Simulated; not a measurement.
Single-point calculation, with input and output: Bi$_{2}$Te$_{2}$Se

Bi$_{2}$Te$_{2}$Se (R-3m, 5 atoms in the cell), computed with DFT, r2SCAN, plane waves, PAW, no spin polarisation.

The structure was built on a prototype by a generator; it need not be a known phase. The geometry comes from this level: r2scan-rvv10. It belongs to a series of runs on one base structure; here: drawn settings.

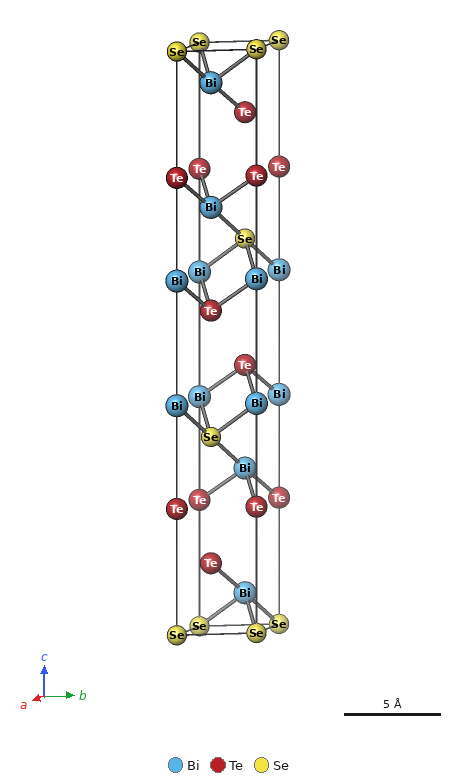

Figure 1. The structure (ball-and-stick view of the cell 3 times as large as that of the calculation, set on its symmetry axes, seen slightly off an axis).

Input
```yaml
crystal:
  lattice:
    - [2.1516523415, 1.2422570586, 10.2732355673]
    - [-2.1516523415, 1.2422570586, 10.2732355673]
    - [0.0, -2.4845141172, 10.2732355673]
  atoms:
    - { symbol: Bi, position: [0.3932438574, 0.3932438574, 0.3932438574] }
    - { symbol: Bi, position: [0.6067561426, 0.6067561426, 0.6067561426] }
    - { symbol: Te, position: [0.2164425199, 0.2164425199, 0.2164425199] }
    - { symbol: Te, position: [0.7835574801, 0.7835574801, 0.7835574801] }
    - { symbol: Se, position: [0.0, 0.0, 0.0] }
kpoints:
  mp_grid: { grid: [4, 4, 4] }
hamiltonian:
  xc: r2scan
scf:
  occupations: { method: fixed }
output:
  optics:
    e_range: [0, 15]
    de: 0.05
    sigma: 0.4
    scissors: 0.6
    scheme: fermi_dirac
    bands: scf
    kdotp_interpolation: "off"
```

Hardware: 4 threads of Arm Neoverse N1, 98 GiB of memory available, shared host.

Command:
```bash
dft run input.yaml --threads 4 --pin off --max-ram 5529MiB --backend cpu --events-out ev --progress --plain --runs-dir out
```

Log
```
basis.fft_grid_basis auto: the FFT boxes are laid along the combinations [[1, 0, -1], [0, 1, -1], [0, 0, 1]] of the cell's own vectors, 4.303, 4.303 and 10.569 Å long. The dense box has 32×32×80 points. Along the cell's own vectors, as sized, it would have 80×80×80, 6.25 times as many. Of the 12 symmetry operations that the crystal satisfies within crystal.symmetry.tolerance (time reversal apart; of a slab, those that keep its plane) the dense box along the cell's own vectors carries 12, and the one as laid loses 8 of those. basis.fft_grid_basis: typed keeps the cell's own vectors: state it where this run's energies or levels are differenced outside the engine with another run's, or held beside a run that keeps those vectors.
Engine: dft, aarch64-unknown-linux-gnu
Pseudopotentials: kind: paw
Pseudopotential: Bi, paw, valence charge 15, recommended cutoff 500 eV (meta_gga), Bi.paw
Pseudopotential: Te, paw, valence charge 16, recommended cutoff 500 eV (meta_gga), Te.paw
Pseudopotential: Se, paw, valence charge 16, recommended cutoff 500 eV (meta_gga), Se.paw
Functional definition: r2SCAN
  parameter k0 = 0.174
  parameter k1 = 0.065
  parameter a1 = 4.9479
  exchange = r2scan_x(k0 = k0, k1 = k1, a1 = a1)
  correlation = r2scan_c
Crystal: 5 atoms, lattice volume = 164.756 Å³
Basis set: ecut = 500 eV, 4201 PW (Γ), FFT grids on a1−a3, a2−a3, a3, exchange–correlation on 128×128×320 points (64 copies of the dense FFT grid, shifted against one another)
Bands: 47, of which v1, the nominal top of the filled ones, is band 39 counted from 1 (38 counted from 0)
Symmetry: 12 space group operations
Space group: R-3m (ITA 166), of the structure as read, at distance tolerance 5.5e-5 Å
k-points: 13 of 64
Non-local potential: Bi, projectors of the file, l = 0: 2, l = 1: 2, l = 2: 2, l = 3: 2
Non-local potential: Te, projectors of the file, l = 0: 2, l = 1: 2, l = 2: 2, l = 3: 2
Non-local potential: Se, projectors of the file, l = 0: 2, l = 1: 2, l = 2: 3, l = 3: 1
PAW form: soft (Blöchl's): semilocal exchange-correlation on the pseudo side does not see the compensation charge
PAW frozen core: Bi, regenerated for the run's functional (the file was generated under x = pbe(κ = 0.804, μ = 0.2195149727645171), c = pbe(β = 0.06672455060314922))
PAW frozen core: Te, regenerated for the run's functional (the file was generated under x = pbe(κ = 0.804, μ = 0.2195149727645171), c = pbe(β = 0.06672455060314922))
PAW frozen core: Se, regenerated for the run's functional (the file was generated under x = pbe(κ = 0.804, μ = 0.2195149727645171), c = pbe(β = 0.06672455060314922))
PAW one-centre angular grid: Bi, 590 points (default); XC on 160 Gauss nodes
PAW one-centre angular grid: Te, 590 points (default); XC on 160 Gauss nodes
PAW one-centre angular grid: Se, 590 points (default); XC on 160 Gauss nodes
Initial density: superposition of atomic densities (neutral atoms: chi_scale 0, normalization atom), corrected by the library's trained network
Initial wavefunctions: pseudopotential atomic-orbital guess
Functional: x = r2scan, c = r2scan; τ floored in thin density (d = 2e-4 eV/Å³)
SCF iter   1: F=—  HF=-44291.563418 eV  |F-HF|=—  |Δ(HF+E_count)|=         —  Δρ=3.67e-3  dr2=3.00e-2  dr2_τ=8.17e-3  ethr=1.77e-3  ⟨swp⟩=4.9  Hψ=2119  notcnv=0  defer=65
preconditioner: auto → Resta (q_TF=auto, 2.409 Å⁻¹)  ε∞=3.8  [insulator: Δε(μ)=0.526 eV  Ē_g=9.206 eV  n_scr=42 (ndim 8)  ℏωp=15.3 eV  f_vac=0.029  ε∞_Penn≈3.8]
SCF iter   2: F=—  HF=-44291.576707 eV  |F-HF|=—  |Δ(HF+E_count)|=   1.33e-2  Δρ=1.96e-3  dr2=7.18e-3  dr2_τ=2.31e-4  ethr=3.84e-5  ⟨swp⟩=2.5  Hψ=1260  notcnv=0  defer=75
SCF iter   3: F=—  HF=-44291.577596 eV  |F-HF|=—  |Δ(HF+E_count)|=   8.90e-4  Δρ=6.79e-4  dr2=1.77e-3  dr2_τ=4.38e-5  ethr=9.20e-6  ⟨swp⟩=4.0  Hψ=1144  notcnv=0  defer=75
SCF iter   4: F=—  HF=-44291.577624 eV  |F-HF|=—  |Δ(HF+E_count)|=   2.74e-5  Δρ=3.07e-4  dr2=2.83e-4  dr2_τ=3.99e-6  ethr=2.27e-6  ⟨swp⟩=2.1  Hψ=728  notcnv=0  defer=75
SCF iter   5: F=—  HF=-44291.577651 eV  |F-HF|=—  |Δ(HF+E_count)|=   2.77e-5  Δρ=1.09e-4  dr2=2.37e-5  dr2_τ=3.29e-7  ethr=3.63e-7  ⟨swp⟩=2.0  Hψ=725  notcnv=0  defer=64
SCF iter   6: F=—  HF=-44291.577713 eV  |F-HF|=—  |Δ(HF+E_count)|=   6.20e-5  Δρ=3.05e-5  dr2=1.61e-6  dr2_τ=3.39e-8  ethr=3.04e-8  ⟨swp⟩=2.2  Hψ=805  notcnv=0  defer=30
SCF iter   7: F=—  HF=-44291.577736 eV  |F-HF|=—  |Δ(HF+E_count)|=   2.23e-5  Δρ=6.16e-6  dr2=8.54e-8  dr2_τ=4.21e-9  ethr=2.07e-9  ⟨swp⟩=2.1  Hψ=788  notcnv=0  defer=28
SCF iter   8: F=—  HF=-44291.577736 eV  |F-HF|=—  |Δ(HF+E_count)|=  7.06e-10  Δρ=1.60e-6  dr2=3.39e-9  dr2_τ=6.64e-11  ethr=1.10e-10  ⟨swp⟩=2.0  Hψ=1097  notcnv=0  defer=28
SCF iter   9: F=—  HF=-44291.577736 eV  |F-HF|=—  |Δ(HF+E_count)|=   1.51e-9  Δρ=3.34e-7  dr2=1.64e-10  dr2_τ=7.22e-12  ethr=4.34e-12  ⟨swp⟩=2.0  Hψ=772  notcnv=0  defer=28
SCF iter  10: F=-44291.577736 eV  HF=-44291.577736 eV  |F-HF|=7.28e-12  |Δ(HF+E_count)|=  9.46e-11  Δρ=6.71e-8  dr2=9.67e-12  dr2_τ=2.52e-13  ethr=1.00e-12  ⟨swp⟩=10.5  Hψ=3311  notcnv=0
SCF 1 converged in 10 iterations: F = -44291.577736 eV  dr2 = 9.67e-12
  greatest PAW one-centre occupation: 1.000 electrons in one spin orbital (limit 2), on the Se atom at site 4 (counted from 0), in its partial waves of l = 2
```

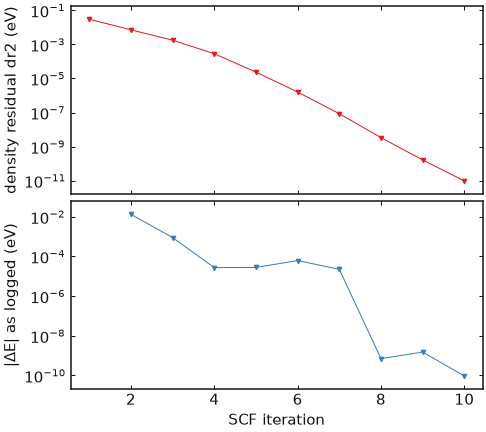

Figure 2. Convergence of the self-consistent field: density residual dr2 and size of the energy change against the SCF iteration. The residual falls at every step.

```
NSCF: frozen V_eff on 1 k-points
NSCF: frozen V_eff on 1 k-points
NSCF: frozen V_eff on 1 k-points
SCF converged after 10 iterations
Free energy (F): -44291.577736 eV
Harris-Foulkes:  -44291.577736 eV  (|F-HF|=7.28e-12)
Internal energy: -44291.577736 eV  (E = F + TS)
E sigma→0 (E₀):  -44291.577736 eV
Fermi energy:    8.565724 eV
--- Per-component energies (eV) ---
  E_band       = -1195.880450
  E_kinetic    = 1079.166535
  E_local      = -8593.195500  (includes V_loc(G=0)·N_el)
  E_nonlocal   = -90.294022
  E_hartree    = 4088.817741
  E_xc         = -611.270471
  E_vxc        = -642.738685  (∫ρ·V_xc dr)
  E_paw        = -32674.305754  (= ΣΔE_a)
  E_vpaw       = -1166.723218  (= ΣTr[D̂ρ^β])
  E_aug_tail   = -0.000826  (compensation charges beyond the density's cutoff)
  E_vtau       = 40.269798  (kinetic-family band-sum trace: ∫τ·v_τ [+ j·A + Jᵃ·Aᵃ] dr)
  E_ewald      = -7491.051474
  E_core_change = 0.556035  (= ΣΔE_core)
  E_smearing   = -0.000000  (= −TS)
  E_closure    = 0.000000  (closes the sum)
  Σ components = -44291.577736   (vs F -44291.577736, Δ=0.00e0)
--- Band table (eV; the first three rows and the last of 13) ---
  k-point 0: bands = ["-39.5277", "-39.5238", "-39.5238", "-39.5038", "-39.5038", "-28.7393", "-28.7393", "-28.7377", "-28.7377", "-28.7303", "-28.7303", "-28.7298", "-28.7298", "-28.7262", "-28.7262", "-15.3306", "-15.3306", "-15.3277", "-15.3277", "-15.3208", "-15.3189", "-15.3162", "-15.3162", "-15.3118", "-15.3118", "-5.8157", "-4.5188", "-3.7166", "-0.4484", "-0.0999", "6.3824", "6.4443", "6.4443", "6.5804", "7.1881", "7.1881", "7.6545", "7.6545", "8.5657", "9.1046", "9.8146", "9.8146", "10.8644", "11.1391", "11.1391", "14.7337", "15.1264"]
  k-point 1: bands = ["-39.5277", "-39.5238", "-39.5238", "-39.5038", "-39.5037", "-28.7392", "-28.7387", "-28.7379", "-28.7370", "-28.7307", "-28.7304", "-28.7299", "-28.7294", "-28.7257", "-28.7257", "-15.3379", "-15.3332", "-15.3242", "-15.3216", "-15.3214", "-15.3171", "-15.3148", "-15.3145", "-15.3118", "-15.3106", "-5.3139", "-4.0005", "-3.3985", "-0.9891", "-0.5946", "4.4884", "5.1390", "5.4108", "5.6111", "6.5668", "6.8050", "7.4716", "7.4842", "7.9941", "9.8055", "10.6189", "10.8459", "11.4126", "11.6346", "12.6461", "13.2359", "14.9690"]
  k-point 2: bands = ["-39.5277", "-39.5239", "-39.5238", "-39.5038", "-39.5037", "-28.7389", "-28.7382", "-28.7382", "-28.7363", "-28.7311", "-28.7303", "-28.7300", "-28.7291", "-28.7251", "-28.7251", "-15.3469", "-15.3400", "-15.3248", "-15.3238", "-15.3198", "-15.3179", "-15.3090", "-15.3077", "-15.3060", "-15.3056", "-4.4932", "-3.2193", "-3.0224", "-1.7771", "-1.6542", "3.2263", "5.0989", "5.1046", "5.1798", "5.5994", "5.9638", "6.5083", "7.4450", "7.9234", "9.6667", "10.4153", "11.6653", "11.7697", "12.4548", "12.5800", "12.6906", "14.4266"]
  k-point 12: bands = ["-39.5277", "-39.5238", "-39.5238", "-39.5038", "-39.5038", "-28.7393", "-28.7393", "-28.7377", "-28.7377", "-28.7303", "-28.7303", "-28.7298", "-28.7298", "-28.7262", "-28.7262", "-15.3306", "-15.3306", "-15.3277", "-15.3277", "-15.3207", "-15.3190", "-15.3162", "-15.3162", "-15.3118", "-15.3118", "-5.7916", "-4.6747", "-3.4769", "-1.0007", "0.4052", "5.8572", "6.4376", "6.4376", "7.2965", "7.3307", "7.3307", "7.4689", "7.4689", "8.0083", "9.5368", "10.0655", "10.0655", "10.7563", "10.8760", "10.8760", "14.5558", "15.1748"]
```

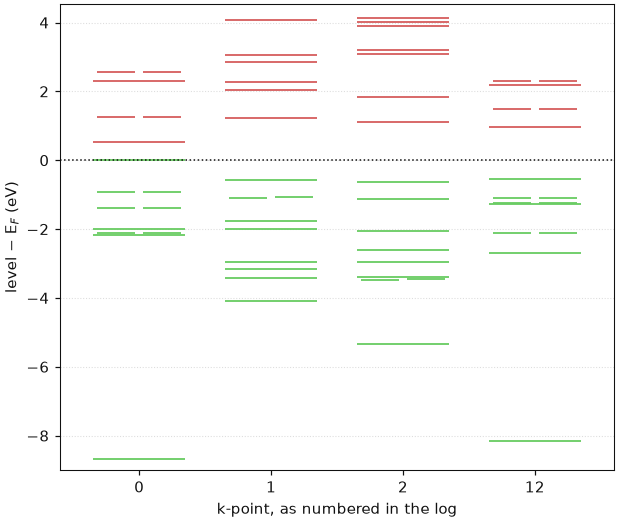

Figure 3. Kohn–Sham levels near the Fermi level (dotted) at the few k-points that the log prints; levels within 0.02 eV of each other stand side by side. Among these points the highest filled and lowest empty levels are 0.54 eV apart, which is the gap on the mesh.

Results in brief

- outcome: converged
- space group (tolerance 0.01 Å): R-3m (166)
- electrons treated: 78
- free energy: −44291.5777 eV
- Fermi energy: 8.566 eV
- gap on the k-point mesh: 0.54 eV
- wall time: 12 s (CPU time 43 s)
- peak memory: 0.91 GiB

Remarks

Settings chosen away from the usual ones: drawn settings. Spin–orbit coupling is left out, which matters for Bi.
